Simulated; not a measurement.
EuO: single-point calculation (part 1 of 2)

The run: single-point calculation of EuO (Fm-3m, 16 atoms in the cell). Method and program: DFT PBE+U, scalar-relativistic, plane waves, PAW, Ueff = 5 eV on Eu f, spin-polarised.

The structure was built on a prototype by a generator; it need not be a known phase. It belongs to a series of runs on one base structure; here: the perfect crystal in a cell of 16 atoms. Figures and captions count atoms from 1; the log counts them from 0 in places.

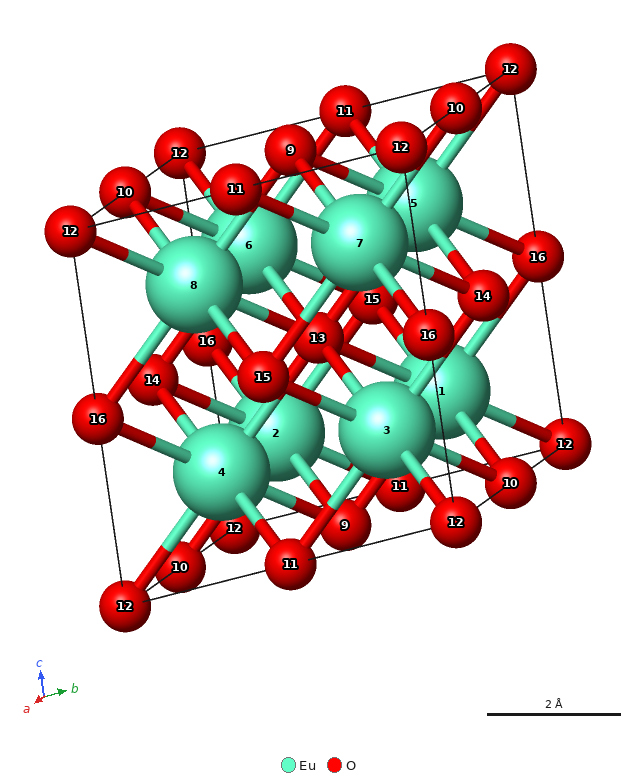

**Figure 1.** The input geometry (ball-and-stick view of the cell of the calculation, seen slightly off an axis; atoms are numbered from 1 in the order of the input). An atom can appear more than once, as a periodic image.

**Key numbers**

```csv
quantity,value
outcome,converged
space group (tolerance 0.01 Å),Fm-3m (225)
electrons treated,184
free energy,−74692.7726 eV
Fermi energy,12.778 eV
gap on the k-point mesh,0.04 eV
net moment of the cell,56.00 μB
integrated absolute moment,57.57 μB
pressure,0.01 GPa
largest force (length of the vector),under 0.001 eV/Å
hardware,"8 threads of Arm Neoverse V2, 24 GiB of memory available, shared host"
wall time,13 s (CPU time 87 s)
peak memory,1.9 GiB
```

**Remarks**

The electronic state found may not be the lowest one. DFT+U on an f shell has many self-consistent states, and spin–orbit coupling is left out here.

**The input**
```yaml
crystal:
  lattice:
    - [0.0, 5.1639064505, -5.1639064505]
    - [5.1639064505, 5.1639064505, 0.0]
    - [5.1639064505, 0.0, -5.1639064505]
  atoms:
    - { symbol: Eu, position: [0.25, 0.75, 0.25], spin: 7.42 }
    - { symbol: Eu, position: [0.25, 0.25, 0.25], spin: 7.42 }
    - { symbol: Eu, position: [0.75, 0.75, 0.25], spin: 7.42 }
    - { symbol: Eu, position: [0.75, 0.25, 0.25], spin: 7.42 }
    - { symbol: Eu, position: [0.25, 0.75, 0.75], spin: 7.42 }
    - { symbol: Eu, position: [0.25, 0.25, 0.75], spin: 7.42 }
    - { symbol: Eu, position: [0.75, 0.75, 0.75], spin: 7.42 }
    - { symbol: Eu, position: [0.75, 0.25, 0.75], spin: 7.42 }
    - { symbol: O, position: [0.5, 0.5, 0.0] }
    - { symbol: O, position: [0.5, 0.0, 0.0] }
    - { symbol: O, position: [1.0, 0.5, 0.0] }
    - { symbol: O, position: [1.0, 0.0, 0.0] }
    - { symbol: O, position: [0.5, 0.5, 0.5] }
    - { symbol: O, position: [0.5, 0.0, 0.5] }
    - { symbol: O, position: [1.0, 0.5, 0.5] }
    - { symbol: O, position: [1.0, 0.0, 0.5] }
basis:
  ecutwfc: 420
  xc_grid: 2
kpoints:
  mp_grid: { grid: [4, 4, 4], shift: [0.0, 0.0, 0.0] }
hamiltonian:
  xc: pbe
  hubbard: { sites: [{ species: Eu, l: f, u_eff: 5.0 }] }
scf:
  occupations: { method: gaussian, width: 0.05 }
  lower_state_search: "off"
output:
  forces: true
  stress: true
  eigenvalues: true
  populations: true
  write_density: true
  write_potential: true
  elf: true
  volumetric_format: npy
magnetization:
  spin_polarized: true
```

Launch command:
```bash
dft run input.yaml --threads 8 --pin off --max-ram 14336MiB --backend cpu --events-out ev --progress --plain --runs-dir out
```

**The program's output**
```
Eu: projections on atomic orbitals take those of the free atom [Kr 4d10] 4f7 5s2 5p6 5d0 6s2, of charge +0.00 (hamiltonian.pseudopotentials.projection_atoms); the dataset's partial waves leave at most 1.0e-3 of an orbital's norm unspanned inside its sphere
O: projections on atomic orbitals take those of the free atom [He] 2s2 2p4, of charge +0.00 (hamiltonian.pseudopotentials.projection_atoms); the dataset's partial waves leave at most 1.9e-8 of an orbital's norm unspanned inside its sphere
Engine: dft, aarch64-unknown-linux-gnu
Pseudopotentials: kind: paw
Pseudopotential: Eu, paw, valence charge 17, recommended cutoff 420 eV (normal), Eu.paw
Pseudopotential: O, paw, valence charge 6, recommended cutoff 420 eV (normal), O.paw
Functional definition: PBE
  parameter kappa = 0.804
  parameter beta = 0.06672455060314922
  exchange = pbe_x(kappa = kappa, mu = beta*pi^2/3)
  correlation = pbe_c(beta = beta)
Crystal: 16 atoms, lattice volume = 275.401 Å³
Basis set: ecut = 420 eV, 5329 PW (Γ), exchange–correlation on 100×100×100 points (8 copies of the dense FFT grid, shifted against one another)
Bands: 147, of which v1, the nominal top of the filled ones, is band 92 counted from 1 (91 counted from 0)
Symmetry: 384 space group operations
Space group: Fm-3m (ITA 225), of the structure as read, at distance tolerance 6.5e-5 Å
Magnetic group: BNS 225.116 (UNI 1618), of the structure as read, at distance tolerance 6.5e-5 Å
k-points: 8 of 64
Non-local potential: Eu, projectors of the file, l = 0: 3, l = 1: 2, l = 2: 2, l = 3: 3
Non-local potential: O, projectors of the file, l = 0: 2, l = 1: 2, l = 2: 1
PAW form: soft (Blöchl's): semilocal exchange-correlation on the pseudo side does not see the compensation charge
PAW one-centre angular grid: Eu, 590 points (default); XC on 64 Gauss nodes
PAW one-centre angular grid: O, 110 points (default); XC on 64 Gauss nodes
Initial density: superposition of atomic densities (chi_scale 0.1, normalization cell)
Starting moments: Σ|m| = 59.36 μB on 8 of 16 sites
Initial wavefunctions: pseudopotential atomic-orbital guess
Functional: x = pbe(κ = 0.804, μ = 0.2195149727645171), c = pbe(β = 0.06672455060314922)
SCF iter   1: F=—  HF=-74685.648129 eV  |F-HF|=—  |Δ(HF+E_count)|=         —  Δρ=3.35e-1 (↑3.35e-1 ↓2.61e-1)  dr2=5.75e1  dr2_m=2.15e2  M=56.000 μB ∫|m|=57.712 μB  β_m=1.00  ethr=3.10e-3  ⟨swp⟩=5.6  Hψ=8312  notcnv=0  defer=25
preconditioner: auto → Resta (q_TF=auto, 2.551 Å⁻¹)  ε∞=5.0  [insulator: Δε(μ)=1.633 eV  Ē_g=14.419 eV  σ=0.050 eV  W_gap=1.00  n_scr=64 (ndim 8)  ℏωp=29.0 eV  f_vac=0.000  D(μ)=0.00/eV (n_scr^D=0)  ε∞_Penn≈5.0]
spin=Collinear: Resta preconditioning applied to the charge; magnetization (m = ρ↑ − ρ↓) channel mixes plain (no charge-response kernel on spin).
SCF iter   2: F=—  HF=-74631.228603 eV  |F-HF|=—  |Δ(HF+E_count)|=    5.44e1  Δρ=6.18e-2 (↑6.18e-2 ↓3.18e-2)  dr2=1.11e1  dr2_m=3.88e0  M=56.000 μB ∫|m|=57.417 μB  β_m=1.00  ethr=3.10e-3  ⟨swp⟩=3.5  Hψ=6004  notcnv=0  defer=355
SCF iter   3: F=—  HF=-74648.664368 eV  |F-HF|=—  |Δ(HF+E_count)|=    1.74e1  Δρ=1.91e-2 (↑1.91e-2 ↓1.59e-2)  dr2=1.89e0  dr2_m=7.98e-2  M=56.000 μB ∫|m|=57.494 μB  β_m=1.00  ethr=3.10e-3  ⟨swp⟩=3.8  Hψ=5470  notcnv=0  defer=352
SCF iter   4: F=—  HF=-74669.132673 eV  |F-HF|=—  |Δ(HF+E_count)|=    2.05e1  Δρ=7.53e-3 (↑7.53e-3 ↓6.66e-3)  dr2=2.32e-1  dr2_m=7.10e-2  M=56.000 μB ∫|m|=57.512 μB  β_m=0.30  ethr=1.03e-3  ⟨swp⟩=3.8  Hψ=5209  notcnv=0  defer=345
SCF iter   5: F=—  HF=-74682.340076 eV  |F-HF|=—  |Δ(HF+E_count)|=    1.32e1  Δρ=7.24e-3 (↑5.41e-3 ↓7.24e-3)  dr2=4.58e-2  dr2_m=8.77e-2  M=56.000 μB ∫|m|=57.519 μB  β_m=0.30  ethr=1.26e-4  ⟨swp⟩=3.2  Hψ=4790  notcnv=0  defer=344
Mixer restart at iter 5: flushing history
spin-set hold released at iteration 5 (site moments contracting): the magnetisation degrees of freedom join the quasi-Newton model from the next iteration; the mixer history was flushed
SCF iter   6: F=—  HF=-74687.168874 eV  |F-HF|=—  |Δ(HF+E_count)|=    4.83e0  Δρ=7.32e-3 (↑4.79e-3 ↓7.32e-3)  dr2=3.82e-2  dr2_m=8.55e-2  M=56.000 μB ∫|m|=57.513 μB  β_m=0.64  ethr=2.49e-5  ⟨swp⟩=3.3  Hψ=4583  notcnv=0  defer=344
SCF iter   7: F=—  HF=-74692.777306 eV  |F-HF|=—  |Δ(HF+E_count)|=    5.61e0  Δρ=6.81e-3 (↑6.81e-3 ↓2.16e-3)  dr2=6.13e-2  dr2_m=4.69e-2  M=56.000 μB ∫|m|=57.512 μB  β_m=0.66  ethr=2.08e-5  ⟨swp⟩=6.1  Hψ=6630  notcnv=0  defer=341
SCF iter   8: F=—  HF=-74692.768140 eV  |F-HF|=—  |Δ(HF+E_count)|=   9.17e-3  Δρ=1.34e-3 (↑7.80e-4 ↓1.34e-3)  dr2=4.82e-3  dr2_m=1.79e-3  M=56.000 μB ∫|m|=57.545 μB  β_m=0.68  ethr=2.08e-5  ⟨swp⟩=3.6  Hψ=4851  notcnv=0  defer=340
SCF iter   9: F=—  HF=-74692.771833 eV  |F-HF|=—  |Δ(HF+E_count)|=   3.69e-3  Δρ=5.73e-4 (↑4.14e-4 ↓5.73e-4)  dr2=4.19e-4  dr2_m=5.07e-4  M=56.000 μB ∫|m|=57.556 μB  β_m=0.79  ethr=2.62e-6  ⟨swp⟩=2.5  Hψ=3955  notcnv=0  defer=341
SCF iter  10: F=—  HF=-74692.772800 eV  |F-HF|=—  |Δ(HF+E_count)|=   9.67e-4  Δρ=1.90e-4 (↑7.73e-5 ↓1.90e-4)  dr2=1.10e-4  dr2_m=2.73e-5  M=56.000 μB ∫|m|=57.563 μB  β_m=0.86  ethr=2.28e-7  ⟨swp⟩=2.0  Hψ=3543  notcnv=0  defer=341
SCF iter  11: F=—  HF=-74692.772874 eV  |F-HF|=—  |Δ(HF+E_count)|=   7.40e-5  Δρ=1.26e-4 (↑1.26e-4 ↓7.56e-5)  dr2=6.47e-5  dr2_m=6.29e-6  M=56.000 μB ∫|m|=57.567 μB  β_m=0.74  ethr=5.98e-8  ⟨swp⟩=2.0  Hψ=3425  notcnv=0  defer=341
SCF iter  12: F=—  HF=-74692.772591 eV  |F-HF|=—  |Δ(HF+E_count)|=   2.83e-4  Δρ=2.41e-5 (↑2.41e-5 ↓1.04e-5)  dr2=1.87e-6  dr2_m=2.46e-7  M=56.000 μB ∫|m|=57.568 μB  β_m=0.87  ethr=3.52e-8  ⟨swp⟩=2.4  Hψ=3277  notcnv=0  defer=341
SCF iter  13: F=-74692.772592 eV  HF=-74692.772592 eV  |F-HF|=5.68e-8  |Δ(HF+E_count)|=   1.47e-6  Δρ=3.25e-6 (↑3.25e-6 ↓2.00e-6)  dr2=3.84e-8  dr2_m=7.77e-9  M=56.000 μB ∫|m|=57.569 μB  ethr=5.43e-11  ⟨swp⟩=17.4  Hψ=20025  notcnv=0
SCF 1 converged in 13 iterations: F = -74692.772592 eV  dr2 = 3.84e-8
  greatest PAW one-centre occupation: 1.000 electrons in one spin orbital (limit 2), on the Eu atom at site 7 (counted from 0), in its partial waves of l = 0
```

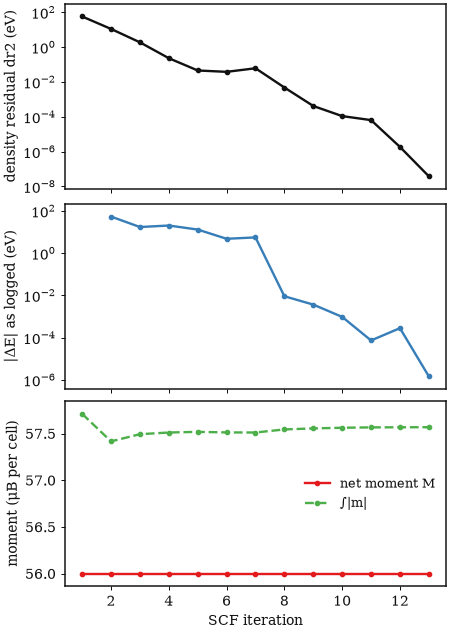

**Figure 2.** Convergence of the self-consistent field: density residual dr2, size of the energy change and magnetic moment against the SCF iteration. The residual falls almost steadily, with no more than small rises. The net moment stays at 56.0 μB per cell.

```
SCF converged after 13 iterations
Magnetization: 56.0000 μB (120.0000 up, 64.0000 down)
Absolute magnetization: 57.5690 μB (∫|ρ↑−ρ↓|, with the PAW one-centre terms)
Spin contamination: 0.1087 ħ² per cell (⟨S²⟩ above its minimum at these occupations)
Per-site moments (μB) at R_I (Å): [(6.748909981868977, 1.0650557054156249), (6.748909981868977, 1.0650557054156249), (6.748909981868977, 1.0650557054156249), (6.748909981868977, 1.0650557054156249), (6.748909981868976, 1.0650557054156249), (6.748909981868976, 1.0650557054156249), (6.748909981868976, 1.0650557054156249), (6.748909981868976, 1.0650557054156249), (-0.08486305440436046, 1.0650557054156249), (-0.0848630544043603, 1.0650557054156249), (-0.08486305440436033, 1.0650557054156249), (-0.08486305440436041, 1.0650557054156249), (-0.08486305440436025, 1.0650557054156249), (-0.0848630544043601, 1.0650557054156249), (-0.08486305440436016, 1.0650557054156249), (-0.08486305440436026, 1.0650557054156249)]
Free energy (F): -74692.772592 eV
Harris-Foulkes:  -74692.772592 eV  (|F-HF|=5.68e-8)
Internal energy: -74692.771503 eV  (E = F + TS)
E sigma→0 (E₀):  -74692.772048 eV
Entropy (-TS):   -0.001089 eV (-0.068 meV/atom)
Fermi energy:    12.778368 eV
--- Per-component energies (eV) ---
  E_band       = 416.787545
  E_kinetic    = 4221.892550
  E_local      = -15838.691671  (includes V_loc(G=0)·N_el)
  E_nonlocal   = 4207.366760
  E_hartree    = 6221.053202
  E_xc         = -2019.903498
  E_vxc        = -2391.937793  (∫ρ·V_xc dr)
  E_hubbard    = 1.703629  (on-site DFT+U / exact-exchange correction)
  E_vhub       = -135.722840  (the Hubbard potential's part of the band-sum identity)
  E_paw        = -52386.139282  (= ΣΔE_a)
  E_vpaw       = -2088.240020  (= ΣTr[D̂ρ^β])
  E_aug_tail   = 0.019195  (compensation charges beyond the density's cutoff)
  E_ewald      = -19100.072388
  E_smearing   = -0.001089  (= −TS)
  E_closure    = -0.000000  (closes the sum)
  Σ components = -74692.772592   (vs F -74692.772592, Δ=0.00e0)
--- Forces (eV/Å), atoms counted from 1 ---
  atom   1  Eu    -0.00000000    -0.00000000    -0.00000000
  atom   2  Eu    -0.00000000     0.00000000     0.00000000
  atom   3  Eu    -0.00000000     0.00000000    -0.00000000
  atom   4  Eu     0.00000000     0.00000000    -0.00000000
  atom   5  Eu    -0.00000000     0.00000000    -0.00000000
  atom   6  Eu    -0.00000000     0.00000000     0.00000000
  atom   7  Eu    -0.00000000    -0.00000000    -0.00000000
  atom   8  Eu    -0.00000000     0.00000000    -0.00000000
  atom   9  O      0.00000000    -0.00000000    -0.00000000
  atom  10  O      0.00000000     0.00000000     0.00000000
  atom  11  O      0.00000000    -0.00000000     0.00000000
  atom  12  O      0.00000000     0.00000000     0.00000000
  atom  13  O      0.00000000     0.00000000     0.00000000
  atom  14  O      0.00000000     0.00000000     0.00000000
  atom  15  O      0.00000000     0.00000000     0.00000000
  atom  16  O      0.00000000     0.00000000     0.00000000
  max |Σ_I F_I| component: 1.00e-27 eV/Å
--- Stress (GPa, compression-positive) ---
        0.010320       0.000000      -0.000000
       -0.000000       0.010320      -0.000000
        0.000000       0.000000       0.010320
  P = ⅓ Tr σ = 0.0103 GPa (0.103 kbar)
--- Band table (eV; the first three rows and the last of 16) ---
```
